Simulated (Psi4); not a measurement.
# SnH2 (SMILES [H][Sn][H]) at HF/def2-SVP (core potential, sweep point 7)

What is the vertical electron affinity of SnH2 at HF/def2-SVP (core potential, sweep point 7)? 

The calculation is run with Psi4 1.11.

4 further runs of the same task are left out: 4 set aside as unsound or not needed.

## 1. The structure to begin with

The species is SnH2 (3 atoms), meant as a singlet with charge 0. SMILES: `[H][Sn][H]`. The shape comes from GFN2-xTB, which is rough for such elements, and wasn't checked as a minimum.

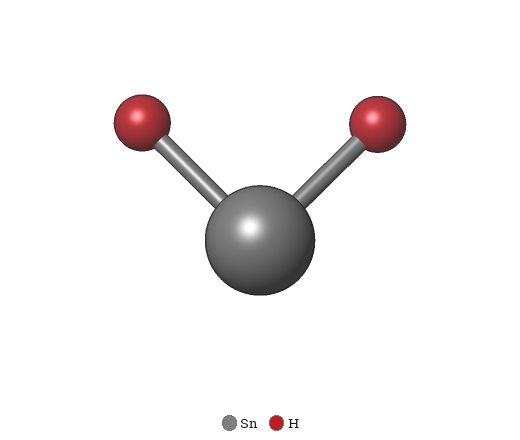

Viewed from a chosen angle; tin grey, hydrogen red.

## 2. A single-point energy at HF/def2-SVP (core potential, sweep point 7)

h2sn.inp reads:

```
memory 1.6 GB

molecule system {
  0 1
  Sn     0.005160    -0.008860    -0.870070
  H      1.236480    -0.017770     0.442810
  H     -1.241640     0.026630     0.427260
  symmetry c1
}

set basis def2-SVP
set puream true
set scf_type pk
set d_convergence 1e-10
set e_convergence 1e-10

energy("scf")
print_variables()
```

Run with:

```bash
$ psi4 h2sn.inp h2sn.out -n 1
```

h2sn.out:

```text
[...]
    !!!  WARNING: ECP capability is in beta. Please check occupations closely.  !!!
[...]
  Running in c1 symmetry.
[...]
  Nuclear repulsion =   13.150224996113385
[...]
  Multiplicity = 1
[...]
  Nalpha       = 12
  Nbeta        = 12
[...]
    Number of basis functions: 36
[...]
   @RHF iter   1:  -214.44938935319428   -1.78823e+00   4.64197e-03 DIIS/ADIIS
[...]
   @RHF iter  13:  -214.46663049384077   -2.84217e-14   5.03942e-11 DIIS
[...]
    Orbital Energies [Eh]
    ---------------------
    Doubly Occupied:
       1A     -5.862834     2A     -4.057382     3A     -4.047457
       4A     -4.043582     5A     -1.323510     6A     -1.319331
       7A     -1.315061     8A     -1.308984     9A     -1.303395
      10A     -0.610873    11A     -0.399584    12A     -0.322500
[...]
  @RHF Final Energy:  -214.46663049384077
   => Energetics <=
    Nuclear Repulsion Energy =             13.1502249961133852
    One-Electron Energy =                -403.4047248955651526
    Two-Electron Energy =                 175.7878694056110191
    Total Energy =                       -214.4666304938407677
[...]
 Multipole Moments:
 ------------------------------------------------------------------------------------
     Multipole            Electronic (a.u.)      Nuclear  (a.u.)        Total (a.u.)
 ------------------------------------------------------------------------------------
 L = 1.  Multiply by 2.5417464519 to convert [e a0] to [Debye]
 Dipole X            :         -0.0257795            0.0241694           -0.0016101
 Dipole Y            :         -4.2640124            3.9541868           -0.3098256
 Dipole Z            :          0.0000000            0.0000000            0.0000000
 Magnitude           :                                                    0.3098298
[...]
```

Wall time 1.4 s (1 thread of Intel Xeon Gold 6455B (Sapphire Rapids), shared host); peak memory 0.19 GiB.

## 3. The doublet anion at the same level

input.inp reads:

```
memory 1600 MB

molecule m {
  -1 2
  Sn     0.005160    -0.008860    -0.870070
  H      1.236480    -0.017770     0.442810
  H     -1.241640     0.026630     0.427260
  units angstrom
  symmetry c1
}

set basis def2-SVP
set reference uhf
set puream true
set scf_type pk
set d_convergence 1e-10
set e_convergence 1e-10
set maxiter 150

energy_value = energy('scf')
```

Run with:

```bash
$ psi4 -n 1 input.inp input.out
```

input.out:

```text
[...]
    !!!  WARNING: ECP capability is in beta. Please check occupations closely.  !!!
[...]
  Running in c1 symmetry.
[...]
  Nuclear repulsion =   13.150224996113385
[...]
  Multiplicity = 2
[...]
  Nalpha       = 13
  Nbeta        = 12
[...]
    Number of basis functions: 36
[...]
   @UHF iter   1:  -214.42997030026385   -1.76881e+00   7.21040e-03 ADIIS/DIIS
[...]
   @UHF iter  18:  -214.48683422397005    8.52651e-14   3.42294e-11 DIIS
[...]
   @S^2 Observed:                7.641976771E-01
[...]
    Orbital Energies [Eh]
    ---------------------
    Alpha Occupied:
       1A     -5.605614     2A     -3.796598     3A     -3.792612
       4A     -3.788748     5A     -1.060255     6A     -1.058707
       7A     -1.057902     8A     -1.054602     9A     -1.052061
      10A     -0.399538    11A     -0.178603    12A     -0.106552
      13A     -0.037152
    Alpha Virtual:
      14A      0.306255    15A      0.360590    16A      0.474082
      17A      0.568708    18A      0.572609    19A      0.580398
      20A      0.705560    21A      0.708599    22A      0.721344
      23A      0.804003    24A      0.825009    25A      1.031855
[...]
  @UHF Final Energy:  -214.48683422397005
   => Energetics <=
    Nuclear Repulsion Energy =             13.1502249961133852
    One-Electron Energy =                -409.4128033695733393
    Two-Electron Energy =                 181.7757441494899240
    Total Energy =                       -214.4868342239700496
  UHF NO Occupations:
  HONO-2 :   11  A 1.9989680
  HONO-1 :   12  A 1.9942836
[...]
 Multipole Moments:
 ------------------------------------------------------------------------------------
     Multipole            Electronic (a.u.)      Nuclear  (a.u.)        Total (a.u.)
 ------------------------------------------------------------------------------------
 L = 1.  Multiply by 2.5417464519 to convert [e a0] to [Debye]
 Dipole X            :         -0.0267656            0.0241694           -0.0025962
 Dipole Y            :         -4.4369845            3.9541868           -0.4827977
 Dipole Z            :          0.0000000            0.0000000            0.0000000
 Magnitude           :                                                    0.4828047
[...]
```

Run time: 1.5 s. Hardware: 1 thread of Intel Xeon Gold 6455B (Sapphire Rapids), shared host; peak memory 0.19 GiB.

## 4. Results

At HF/def2-SVP (core potential, sweep point 7):

| quantity | value |
| --- | --- |
| singlet SnH2: total energy | -214.46663 Eh |
| singlet SnH2: dipole moment | 0.79 D |
| singlet SnH2: HOMO energy | -8.78 eV |
| singlet SnH2: LUMO energy | -0.12 eV |
| singlet SnH2: HOMO–LUMO gap | 8.66 eV |
| doublet anion: total energy | -214.48683 Eh |
| doublet anion: HOMO energy (highest over α and β) | -1.01 eV |
| doublet anion: LUMO energy (lowest over α and β) | 6.84 eV |
| doublet anion: ⟨S²⟩ | 0.764 |
| vertical electron affinity (to the doublet anion) | 0.550 eV |

At fixed nuclei the extra electron is bound by 0.55 eV (12.7 kcal/mol). The basis has no diffuse functions, so the error can be as large as this value.
